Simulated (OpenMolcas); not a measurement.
**BH3O− (SMILES [BH2-]O) at 6 levels**

We compute a comparison of 6 runs (UHF/STO-3G, UB3LYP/STO-3G, UM06-2X/STO-3G, UPBE/STO-3G, USVWN5/STO-3G, ROMP2/STO-3G) of BH3O−. 

Program for the calculation: OpenMolcas 26.06.

1 further run of the same task is left out (set aside as unsound or not needed).

### 1 The structure to begin with

The species is BH3O− (5 atoms), meant as a doublet with charge -1. As SMILES, `[BH2-]O`. Geometry: relaxed at GFN2-xTB.

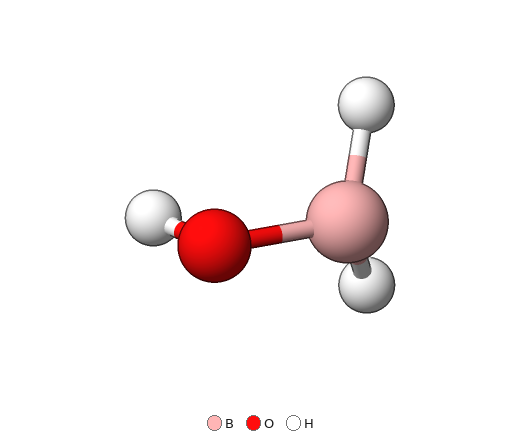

Viewed from a chosen angle; boron pink, oxygen red, hydrogen white.

### 2 A single-point energy at UHF/STO-3G (run 1)

The input, job.inp:

```
&gateway
  baslib = $CurrDir
  coord
  5
  bohr
  B     -1.05550653    -0.44257386     0.34075541
  O      0.48210693     1.99303745     0.52953905
  H      0.06364598    -2.28152304     1.38902429
  H     -1.55592490    -1.00180051    -1.93254732
  H      2.06567852     1.73285996    -0.32679034
  basis = STO-3G
  group = NoSym

&seward

&scf
  uhf
  charge = -1
  spin = 2
  thresholds = 1e-10 1e-07 1e-07 1e-05
  prorbitals = 1 1
```

The basis set STO-3G is read from a file made from the Basis Set Exchange's data (not shown).

On the command line:

```sh
$ export MOLCAS_MEM=1860
$ pymolcas job.inp > job.log
```

Standard output:

```text
--- Start Module: gateway ---
[...]
--- Stop Module: gateway /rc=_RC_ALL_IS_WELL_ ---
--- Start Module: seward ---
[...]
      Basis functions           13
--- Stop Module: seward /rc=_RC_ALL_IS_WELL_ ---
--- Start Module: scf ---
[...]
       Convergence after  16 Iterations
[...]
::    Total SCF energy                                -99.7346518533
[...]
      Total spin, S                                     0.5029908540
[...]
      Total electronic charge=   17.000000
      Total            charge=   -1.000000
[...]
      Dipole Moment (debye):
      Origin of the operator (angstrom)=   -0.0587    0.4484    0.1999
                   X=  1.6233E+00               Y=  2.2382E+00               Z=  7.9413E-02           Total=  2.7660E+00
      Center of Charge (angstrom)
[...]
--- Stop Module: scf /rc=_RC_ALL_IS_WELL_ ---
[...]
```

Run time: 1.6 s. Hardware: 1 thread of Arm Neoverse V2, shared host; peak memory 0.37 GiB.

### 3 A single-point energy at UB3LYP/STO-3G (run 2)

The input, job.input:

```
* BH3O Kohn-Sham DFT
&GATEWAY
BasLib=$CurrDir
Coord
5
bohr
B     -1.05550653    -0.44257386     0.34075541
O      0.48210693     1.99303745     0.52953905
H      0.06364598    -2.28152304     1.38902429
H     -1.55592490    -1.00180051    -1.93254732
H      2.06567852     1.73285996    -0.32679034
Basis=STO-3G
Group=NoSym
&SEWARD
GridInput
Grid=UltraFine
End of Grid
&SCF
UHF
Charge=-1
Spin=2
KSDFT=B3LYP
Thresholds=1e-10 1e-07 1e-07 1e-05
PrOrbitals=1 1
```

The basis set STO-3G is read from a file made from the Basis Set Exchange's data (not shown).

On the command line:

```sh
$ export MOLCAS_MEM=1860
$ pymolcas job.input > job.log
```

Standard output:

```text
--- Start Module: gateway ---
[...]
--- Stop Module: gateway /rc=_RC_ALL_IS_WELL_ ---
--- Start Module: seward ---
[...]
      Basis functions           13
--- Stop Module: seward /rc=_RC_ALL_IS_WELL_ ---
--- Start Module: scf ---
[...]
       Convergence after  15 Iterations
[...]
::    Total KS-DFT energy                            -100.3013803220
[...]
      Total spin, S                                     0.5008171641
[...]
      Total electronic charge=   17.000000
      Total            charge=   -1.000000
[...]
      Dipole Moment (debye):
      Origin of the operator (angstrom)=   -0.0587    0.4484    0.1999
                   X=  1.8635E+00               Y=  2.3933E+00               Z=  2.2386E-02           Total=  3.0333E+00
      Center of Charge (angstrom)
[...]
--- Stop Module: scf /rc=_RC_ALL_IS_WELL_ ---
[...]
```

Run time: 6 s. Hardware: 1 thread of Arm Neoverse V2, shared host; peak memory 0.37 GiB.

Run 3 isn't shown in full; the table further down has it.

### 4 A single-point energy at UPBE/STO-3G (run 4)

The input, job.input:

```
&GATEWAY
 BasLib=$CurrDir
 Coord
 5
 bohr
 B     -1.05550653    -0.44257386     0.34075541
 O      0.48210693     1.99303745     0.52953905
 H      0.06364598    -2.28152304     1.38902429
 H     -1.55592490    -1.00180051    -1.93254732
 H      2.06567852     1.73285996    -0.32679034
 Basis=STO-3G
 Group=NoSym

&SEWARD
 GridInput
 Grid=UltraFine
 End of Grid

&SCF
 UHF
 Charge=-1
 Spin=2
 KSDFT=PBE
 Thresholds=1e-10 1e-07 1e-07 1e-05
 PrOrbitals=1 1
```

The basis set STO-3G is read from a file made from the Basis Set Exchange's data (not shown).

On the command line:

```sh
$ export MOLCAS_MEM=1860
$ pymolcas job.input > job.log
```

Standard output:

```text
--- Start Module: gateway ---
[...]
--- Stop Module: gateway /rc=_RC_ALL_IS_WELL_ ---
--- Start Module: seward ---
[...]
      Basis functions           13
--- Stop Module: seward /rc=_RC_ALL_IS_WELL_ ---
--- Start Module: scf ---
[...]
       Convergence after  15 Iterations
[...]
::    Total KS-DFT energy                            -100.1602033517
[...]
      Total spin, S                                     0.5009737355
[...]
      Total electronic charge=   17.000000
      Total            charge=   -1.000000
[...]
      Dipole Moment (debye):
      Origin of the operator (angstrom)=   -0.0587    0.4484    0.1999
                   X=  1.9368E+00               Y=  2.4518E+00               Z=  9.3006E-03           Total=  3.1245E+00
      Center of Charge (angstrom)
[...]
--- Stop Module: scf /rc=_RC_ALL_IS_WELL_ ---
[...]
```

Wall time 5.1 s (1 thread of Arm Neoverse V2, shared host); peak memory 0.36 GiB.

Run 5 isn't shown in full; the table further down has it.

### 5 A single-point energy at ROMP2/STO-3G (run 6)

The input, job.input:

```
&GATEWAY
 BasLib
 $CurrDir
 Coord
 5
 bohr
 B     -1.05550653    -0.44257386     0.34075541
 O      0.48210693     1.99303745     0.52953905
 H      0.06364598    -2.28152304     1.38902429
 H     -1.55592490    -1.00180051    -1.93254732
 H      2.06567852     1.73285996    -0.32679034
 Basis
 STO-3G
 Group
 NoSym

&SEWARD

&SCF
 UHF
 Charge
 -1
 Spin
 2
 Thresholds
 1e-10 1e-07 1e-07 1e-05
 PrOrbitals
 1 1

&RASSCF
 FileOrb
 $Project.UnaOrb
 Spin
 2
 Nactel
 1 0 0
 Inactive
 8
 Ras2
 1
 OutOrbitals
 Canonical
 OrbListing
 Nothing

&CASPT2
 IPEA
 0.0
 Frozen
 2
```

The basis set STO-3G is read from a file made from the Basis Set Exchange's data (not shown).

On the command line:

```sh
$ export MOLCAS_MEM=1860
$ pymolcas job.input > job.log
```

Standard output:

```text
--- Start Module: gateway ---
[...]
--- Stop Module: gateway /rc=_RC_ALL_IS_WELL_ ---
[...]
      Basis functions           13
[...]
       Convergence after  16 Iterations
[...]
::    Total SCF energy                                -99.7346518533
[...]
      Total spin, S                                     0.5029908540
[...]
--- Start Module: rasscf ---
[...]
      Number of active orbitals                  1
[...]
      Spin quantum number                      0.5
[...]
      Active orbitals                            1
[...]
      Number of CSFs                             1
[...]
      Number of root(s) required                 1
[...]
      Convergence after  5 iterations
[...]
      printout of CI-coefficients larger than  0.05 for root  1
      energy=     -99.733415
      conf/sym  1     Coeff  Weight
             1  u   1.00000 1.00000
      Natural orbitals and occupation numbers for root  1
      sym 1:   1.000000
      ************************************************************************************************************************
      *                                                    Final results                                                     *
[...]
::    RASSCF root number  1 Total energy:    -99.73341461
[...]
      Total electronic charge=   17.000000
      Total            charge=   -1.000000
[...]
      Dipole Moment (debye):
      Origin of the operator (angstrom)=   -0.0587    0.4484    0.1999
                   X=  1.6337E+00               Y=  2.2373E+00               Z=  7.4001E-02           Total=  2.7713E+00
      Center of Charge (angstrom)
[...]
--- Stop Module: rasscf /rc=_RC_ALL_IS_WELL_ ---
--- Start Module: caspt2 ---
[...]
      E2 (Variational):          -0.0645415032
      Total energy:             -99.7979561138
[...]
      Reference weight:           0.97359
[...]
::    CASPT2 Root  1     Total energy:    -99.79795611
[...]
```

Wall time 2.2 s (1 thread of Arm Neoverse V2, shared host); peak memory 0.37 GiB.

### 6 All runs side by side

```tsv
run	level	integration grid	frozen core orbitals	energy (Eh)	HOMO energy (eV)	LUMO energy (eV)	⟨S²⟩	wall time
1	UHF/STO-3G	–	–	-99.734652	2.84	19.16	0.756	1.6 s
2	UB3LYP/STO-3G	UltraFine	–	-100.301380	7.53	12.96	0.752	6 s
3	UM06-2X/STO-3G	UltraFine	–	-100.291898	6.04	15.03	0.753	7.8 s
4	UPBE/STO-3G	UltraFine	–	-100.160203	8.93	12.30	0.752	5.1 s
5	USVWN5/STO-3G	UltraFine	–	-99.408516	9.32	11.88	0.752	4.2 s
6	ROMP2/STO-3G	–	2	-99.797956	–	–	–	2.2 s
```

### 7 What came out

| quantity | value |
| --- | --- |
| run 6: total energy | -99.79796 Eh |

In words: Totals of different functionals can't be ranked against each other. In runs 1, 2, 3, 4, 5 the HOMO lies above zero, so the outermost electron may be held by the basis alone. In runs 1, 2, 3, 4, 5, 6 the basis is minimal, so the values are rough. All runs together took 27 s, the longest 7.8 s.
